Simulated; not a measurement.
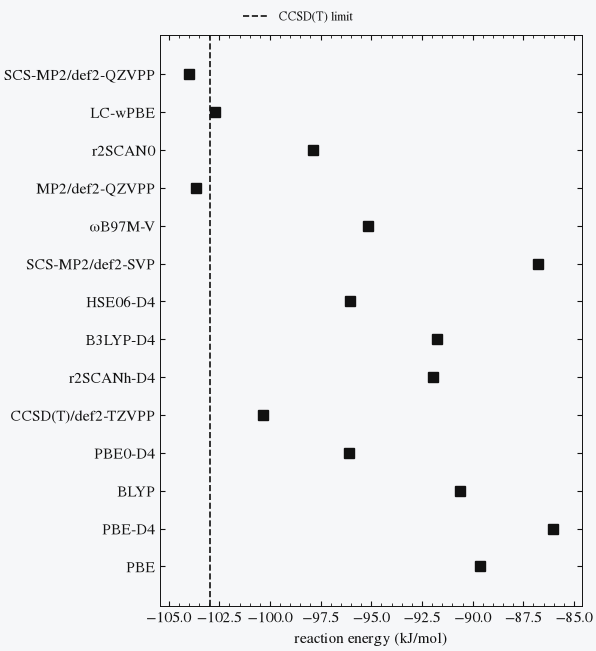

Electronic reaction energy of CH₅ClGeO (O[CH](Cl)[GeH3]) + H₂ ([H][H]) → CH₅ClGe (Cl[CH2][GeH3]) + H₂O (O) (SMILES in brackets) at several levels (functionals in def2-TZVPP unless a basis is named), isolated molecules at PBE0-D4 triple-zeta geometries, minima by their frequencies, no zero-point or thermal terms. The line is frozen-core CCSD(T) at the basis limit (MP2 extrapolated from triple and quadruple zeta, plus CCSD(T) less MP2 in a smaller set). No dispersion term is added to LC-wPBE, r2SCAN0, BLYP and PBE. The distance of SCS-MP2/def2-QZVPP, MP2/def2-QZVPP, SCS-MP2/def2-SVP and CCSD(T)/def2-TZVPP to the limit includes basis error.

Q: What do zero-point energy and temperature add?

A: Zero-point change 17.7 kJ/mol; at 298.15 K and 1 bar the CCSD(T) limit plus thermal terms gives an enthalpy of reaction of −86.8 and a free energy of −97.1 kJ/mol (harmonic PBE0-D4 modes, ideal gas).

Q: What range do the values span, the line included?

A: From −104.0 kJ/mol (SCS-MP2/def2-QZVPP) to −86.0 kJ/mol (PBE-D4).

Note: no scalar relativity up to krypton; outer-core shells are correlated without core-valence functions, which makes the correlated values less sure.
